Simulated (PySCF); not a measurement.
# NMR shielding calculation of C₃H₈N₂Si

- system: C₃H₈N₂Si
- method: GIAO LC-wPBE/pcSseg-1 NMR shielding, non-relativistic, gas phase (PySCF 2.14.0)

The geometry comes from this level: PBE0-D3(BJ)/def2-SVP. Figures and captions count atoms from 1; the log counts them from 0 in places.

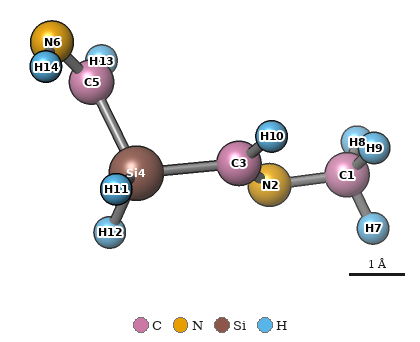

Figure 1. The structure as given in the input (ball-and-stick view, seen at a tilt; atoms are numbered from 1 in the order of the input). Bond lengths as drawn: C–H 1.10 to 1.12 Å, C–N 1.27 to 1.43 Å, C–Si 1.89 to 1.90 Å, H–N 1.03 Å and H–Si 1.49 to 1.50 Å.

## Input file
```
{"job": {"kind": "nmr", "xc": "LC-wPBE", "basis": "pcSseg-1", "pop": false}, "charge": 0, "multiplicity": 1}
C     -2.741519     0.220844     0.133991
N     -1.430225    -0.100169    -0.352462
C     -0.547003     0.811227    -0.405139
Si     1.199027     0.372987    -0.978083
C      2.291290     0.103148     0.557197
N      3.338136     0.753219     0.876036
H     -3.485457    -0.028842    -0.640067
H     -2.972933    -0.421564     0.999190
H     -2.865774     1.282289     0.427963
H     -0.779560     1.850425    -0.072009
H      1.807473     1.509345    -1.741208
H      1.149138    -0.861849    -1.811421
H      1.977449    -0.695151     1.259065
H      3.549677     1.470127     0.169603
```

The first line tells a small driver script what to run in PySCF; the rest is the geometry in Å.

Run as:
```bash
OMP_NUM_THREADS=1 python <driver script> task.json out
```

## What the program printed
```
coarse grid: 11968 points
cycle   1  E = -517.6814800503  dE =  5.567e-01  |g| = 4.653e-01  |ddm| = 3.216e+00
cycle   2  E = -517.6930477570  dE = -1.157e-02  |g| = 5.054e-01  |ddm| = 6.555e-01
cycle   3  E = -517.7437968093  dE = -5.075e-02  |g| = 5.226e-02  |ddm| = 3.259e-01
cycle   4  E = -517.7448537676  dE = -1.057e-03  |g| = 1.849e-02  |ddm| = 8.879e-02
cycle   5  E = -517.7449802545  dE = -1.265e-04  |g| = 6.138e-03  |ddm| = 3.788e-02
cycle   6  E = -517.7449933235  dE = -1.307e-05  |g| = 2.968e-03  |ddm| = 1.080e-02
cycle   7  E = -517.7449961764  dE = -2.853e-06  |g| = 1.208e-03  |ddm| = 4.583e-03
final grid: 110512 points
cycle   8  E = -517.7876035352  dE = -3.760e-05  |g| = 5.795e-03  |ddm| = 2.098e-02
cycle   9  E = -517.7876054984  dE = -1.963e-06  |g| = 4.944e-03  |ddm| = 6.583e-03
cycle  10  E = -517.7876094408  dE = -3.942e-06  |g| = 9.625e-04  |ddm| = 3.262e-03
cycle  11  E = -517.7876101267  dE = -6.860e-07  |g| = 2.236e-04  |ddm| = 6.755e-04
cycle  12  E = -517.7876101424  dE = -1.569e-08  |g| = 4.498e-05  |ddm| = 3.313e-04
cycle  13  E = -517.7876101434  dE = -9.832e-10  |g| = 1.281e-05  |ddm| = 9.665e-05
```

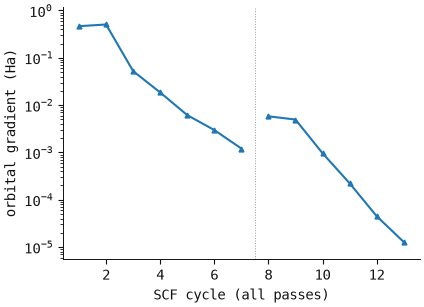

Figure 2. Convergence of the self-consistent field: orbital gradient against the SCF cycle. The dotted line marks the change from a coarse to the final integration grid. The first 7 cycles use a coarse grid, the final grid takes over at cycle 8, and the field converges after 13 cycles in all.

```
converged SCF energy = -517.7876101434

GIAO shielding tensors (ppm)
atom      isotropic    diamagn.    paramagn.     s11        s22        s33       span
  0 C      132.374     245.561    -113.187    100.946    115.661    180.513     79.567
  1 N     -198.667     327.699    -526.365   -659.171   -211.183    274.354    933.525
  2 C        7.562     261.150    -253.588    -86.294     -9.203    118.183    204.477
  3 Si     400.086     881.724    -481.638    364.722    399.369    436.167     71.446
  4 C       -8.989     259.548    -268.537   -141.705    -25.676    140.414    282.120
  5 N     -193.555     318.164    -511.719   -668.016   -151.236    238.587    906.602
  6 H       27.238      27.427      -0.189     24.915     26.334     30.466      5.551
  7 H       27.264      28.816      -1.552     24.974     26.342     30.476      5.501
  8 H       28.523      29.102      -0.579     26.863     27.096     31.610      4.746
  9 H       23.040      32.690      -9.650     21.440     23.624     24.057      2.617
 10 H       27.211      29.933      -2.722     25.214     25.695     30.725      5.511
 11 H       26.914      29.070      -2.156     24.291     25.703     30.749      6.458
 12 H       22.378      31.408      -9.029     17.975     22.435     26.725      8.751
 13 H       18.569      31.773     -13.204      4.108     24.657     26.942     22.834
```

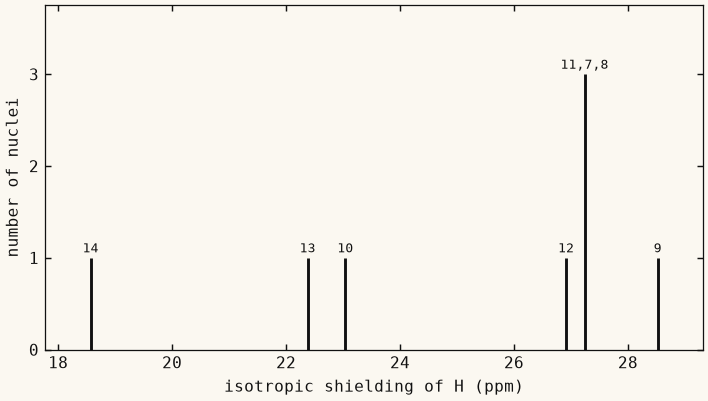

Figure 3. Isotropic shieldings of the hydrogen nuclei in this fixed geometry, labelled by atom number; shielding grows to the right, so chemical shift grows to the left. The least shielded is H14 (18.6 ppm), the most shielded H9 (28.5 ppm).

## Summary

- outcome: converged
- total energy: −517.787610 hartree
- HOMO: −9.78 eV
- LUMO: 1.02 eV
- dipole moment: 2.68 D
- isotropic shielding, C: −9.0 to 132.4 ppm
- isotropic shielding, N: −198.7 to −193.6 ppm
- isotropic shielding, Si: 400.1 ppm
- isotropic shielding, H: 18.6 to 28.5 ppm
- hardware: 1 CPU thread, shared host
- wall time: 20 s
- peak memory: 0.81 GiB

Hardware used: one thread of Arm Neoverse V2. The machine was shared with other jobs.
